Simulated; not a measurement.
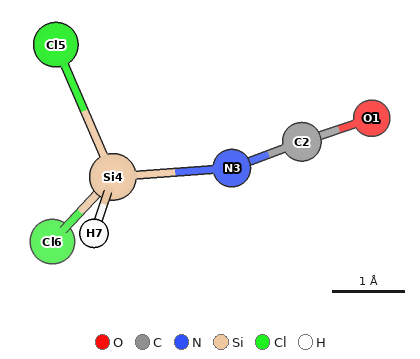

Fig. 1: The structure (ball-and-stick view, seen at a tilt; atoms are numbered from 1 in the order of the input). Bond lengths as drawn: Cl–Si 2.03 Å, C–N 1.20 Å, C–O 1.16 Å, H–Si 1.47 Å and N–Si 1.69 Å.

Single-point calculation of CHCl₂NOSi

The run: single-point calculation of CHCl₂NOSi, SMILES O=C=N[SiH](Cl)Cl. Method and program: RKS B2GP-PLYP/def2-SVP.

The geometry comes from this level: PBE0-D4/def2-TZVP.

**Input file**
```yaml
crystal:
  periodic: [false, false, false]
  atoms:
    - {symbol: O, position_ang: [-0.112585, -1.000181, -2.829508]}
    - {symbol: C, position_ang: [-0.104006, -0.806653, -1.686829]}
    - {symbol: N, position_ang: [-0.106431, -0.663201, -0.496092]}
    - {symbol: Si, position_ang: [0.034826, 0.243138, 0.923518]}
    - {symbol: Cl, position_ang: [1.883255, 1.085360, 1.018806]}
    - {symbol: Cl, position_ang: [-1.373216, 1.710111, 0.943808]}
    - {symbol: H, position_ang: [-0.160643, -0.636574, 2.080599]}
basis:
  gaussian: {orbitals: def2-SVP}
hamiltonian: {xc: {name: B2GP-PLYP}}
outputs: {forces: true}
output: {forces: true}
```

Hardware: 4 threads of Intel Xeon, 15 GiB of memory available, shared host.

Command:
```bash
dft run in.yaml --threads 4 --pin off --events-out ev --progress --plain --max-ram 10444MiB
```

**What the program printed**
```
Error: YAML parse error: error: line 14 column 1: unknown field `outputs`, expected one of crystal, accuracy, basis, kpoints, hamiltonian, magnetization, projection, total_charge, correlation, batch, efield, external_charges, scf, relax, neb, saddle, md, ramp, phonons, dielectric, real_time, elastic, magnetic_configurations, gw, evaluate, workflow, output, checkpoint, execution
  --> <input>:14:1
   |
12 |   gaussian: {orbitals: def2-SVP}
13 | hamiltonian: {xc: {name: B2GP-PLYP}}
14 | outputs: {forces: true}
   | ^ unknown field `outputs`, expected one of crystal, accuracy, basis, kpoints, hamiltonian, magnetization, projection, total_charge, correlation, batch, efield, external_charges, scf, relax, neb, saddle, md, ramp, phonons, dielectric, real_time, elastic, magnetic_configurations, gw, evaluate, workflow, output, checkpoint, execution
15 | output: {forces: true}
   |
```

**Outcome**

- outcome: refused by the program

The input was spoiled on purpose: key. The program refused the input: “YAML parse error: error: line 14 column 1: unknown field `outputs`, expected one of crystal, accuracy, basis, kpoints, hamiltonian, magnetization, projection, total_charge, correlation, batch, efield, external_charges, scf, relax, neb, saddle, md, ramp, phonons, dielectric, real_time, elastic, magnetic_configurations, …”

Run time: the run behind this (7 atoms in its input) lasted 0.05 s of wall time on 4 threads of Intel Xeon Platinum 8488C. The machine was shared, and the program was a development build.
